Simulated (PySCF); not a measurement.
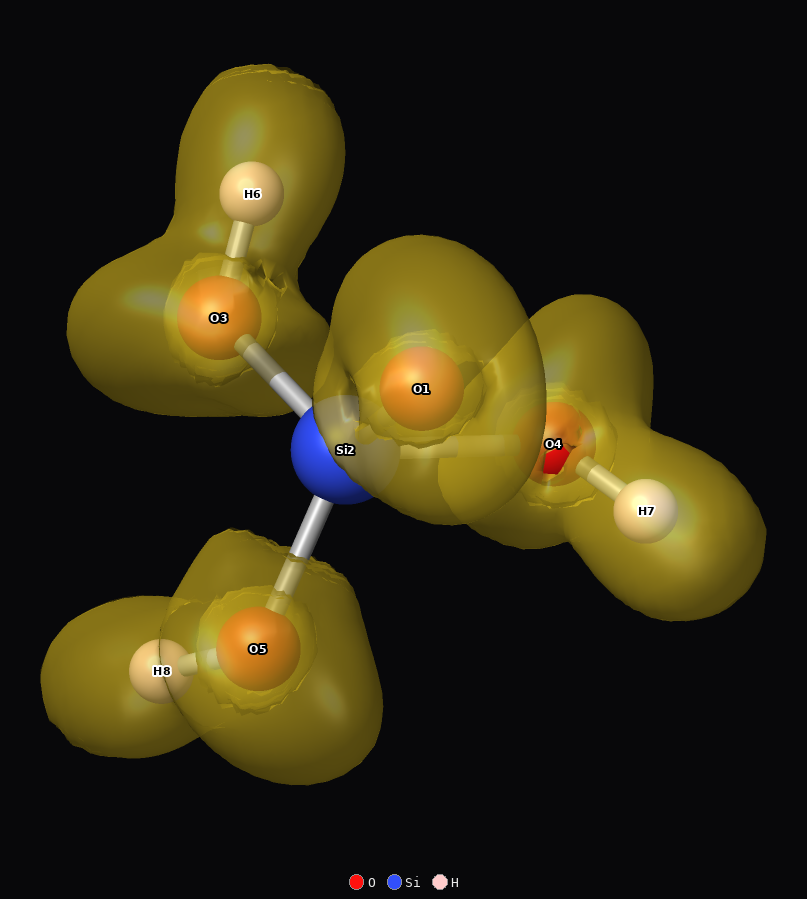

The picture shows: H3O4Si (SMILES [O][Si](O)(O)O) (doublet). Isosurface of the ELF at 0.75 (yellow), seen at a tilt. Core shells and regions of very low density are left out.

Geometry: GFN2-xTB.

Computed with UKS B3LYP, pcH-1 on H O Si, non-relativistic, mean-field spin-orbit, GIAO (PySCF).

```xyz
8

O     0.7733   -0.3423    1.5798
Si   -0.0447   -0.0787    0.2504
O    -0.9084    1.2730    0.0508
O     1.3827    0.0919   -0.6106
O    -0.9383   -1.3049   -0.2941
H    -0.5272    2.1081    0.3076
H     2.0210   -0.6167   -0.5485
H    -1.7493   -1.1209   -0.7600
```

Q: What do the ELF domains correspond to?

A: At this value the surface marks out one region wrapped around O (its lone pairs, merged into a ring or cap) and three joined regions spread over several atoms (H, O), in which their bonds and any lone pairs are merged.

Values along some short contacts:
Si–O (1.58 Å): the ELF peaks at about 0.85 between the atoms: a polar covalent bond. O–H (0.95 Å): the ELF climbs to about 1 towards the hydrogen, as it does in any bond to H: a covalent bond by its length.

Time and hardware: the PySCF run behind this (8 atoms in its input) took 18 s (wall time) on one thread of Arm Neoverse V2, with a peak memory of 0.57 GiB. The host was shared with other jobs, which can slow a run.
